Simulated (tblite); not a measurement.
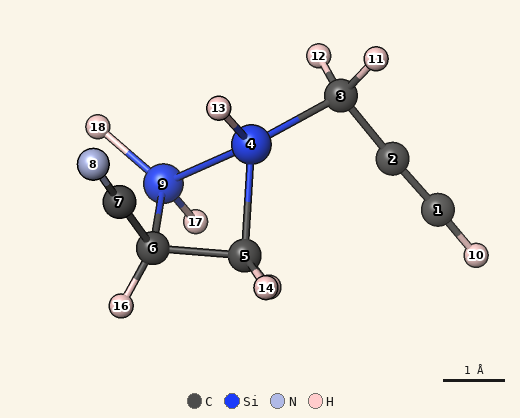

Starting structure of C6H9NSi2. Style: ball-and-stick. Shown at a tilt.

Computed with tblite, GFN2-xTB geometry optimisation, gas phase.

```xyz
18

C     3.1062   -1.3527   -0.5722
C     2.4774   -0.5430    0.0880
C     1.7693    0.4311    0.9143
Si   -0.0342    0.0740    0.8038
C    -0.5909   -1.3740   -0.1829
C    -1.9067   -0.6553   -0.4380
C    -2.6204   -0.2453    0.7452
N    -3.1837    0.0852    1.7058
Si   -0.9046    0.7545   -1.1044
H     3.6291   -2.0641   -1.1613
H     2.1677    0.4043    1.9407
H     1.9318    1.4585    0.4774
H    -0.8332    0.2864    2.0245
H    -0.7589   -2.3154    0.3677
H    -0.0257   -1.6051   -1.1055
H    -2.5694   -1.1751   -1.1385
H    -0.1381    0.5019   -2.3019
H    -1.5244    2.0757   -1.0744
```

Predict the outcome.

After 162 geometry steps the energy has fallen by 1.788 eV. The largest move after the best rigid fit is that of N8, 2.58 Å. By element the largest moves are N 2.58 Å, H 2.12 Å, C 1.46 Å, Si 0.61 Å. Some distances before and after: Si4–C7 2.606 → 3.807 Å, C5–Si9 2.341 → 2.736 Å, Si4–C6 2.362 → 2.697 Å, Si4–Si9 2.205 → 2.333 Å. Bond angles that change, for instance: C5–C6–Si9 87.2° → 101.8°, Si4–C5–C6 88.8° → 100.9°, C3–Si4–H13 116.9° → 106.5°. Among other motions, torsion angles change about C5–C6 by about 70°, C6–Si9 by about 55°, Si4–Si9 by about 50°.

History of the run:

| step | E − E(0), eV |
| --- | --- |
| 0 | 0.0000 |
| 1 | -0.2701 |
| 2 | -0.3947 |
| 3 | -0.6486 |
| 4 | -0.7908 |
| 5 | -0.8984 |
| 6 | -0.9692 |
| 7 | -1.0652 |
| 8 | -1.1332 |
| 9 | -1.2018 |
| 10 | -1.2738 |
| 18 | -1.5158 |
| 26 | -1.6167 |
| 34 | -1.6832 |
| 42 | -1.7129 |
| 50 | -1.7237 |
| 58 | -1.7322 |
| 66 | -1.7399 |
| 74 | -1.7471 |
| 82 | -1.7609 |
| 90 | -1.7678 |
| 98 | -1.7718 |
| 106 | -1.7758 |
| 114 | -1.7811 |
| 122 | -1.7844 |
| 130 | -1.7853 |
| 138 | -1.7863 |
| 146 | -1.7872 |
| 154 | -1.7879 |
| 162 | -1.7883 |

Final geometry:

```xyz
18

C     2.6083   -1.1227   -1.3261
C     2.4085   -0.5481   -0.2947
C     2.1159    0.1440    0.9347
Si    0.2403    0.5437    1.0719
C    -0.8479   -1.0397    0.9047
C    -1.4723   -0.8217   -0.5017
C    -2.8856   -0.9653   -0.4927
N    -4.0302   -1.0334   -0.4623
Si   -0.8844    0.9971   -0.9216
H     2.8188   -1.6307   -2.2189
H     2.4333   -0.4758    1.7763
H     2.6966    1.0676    0.9727
H     0.0570    1.2597    2.3467
H    -1.6317   -1.0798    1.6616
H    -0.3165   -1.9889    0.9563
H    -1.0646   -1.5332   -1.2232
H    -0.2422    1.0372   -2.2399
H    -2.0120    1.9316   -0.9555
```

The end point in the same view:

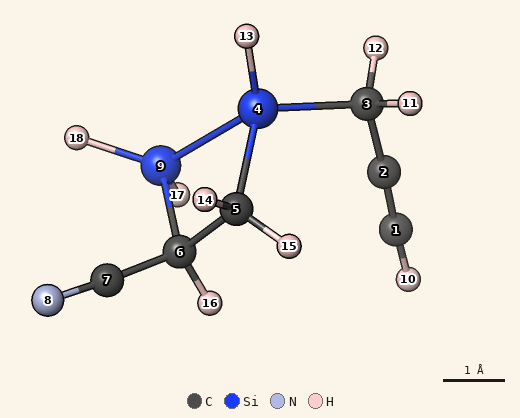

Run time: the GFN2-xTB geometry optimisation behind this (18 atoms in its input) took 5.5 s on one thread of Intel Xeon at 2.5 GHz, with a peak memory of 0.18 GiB. The host was shared with other jobs.
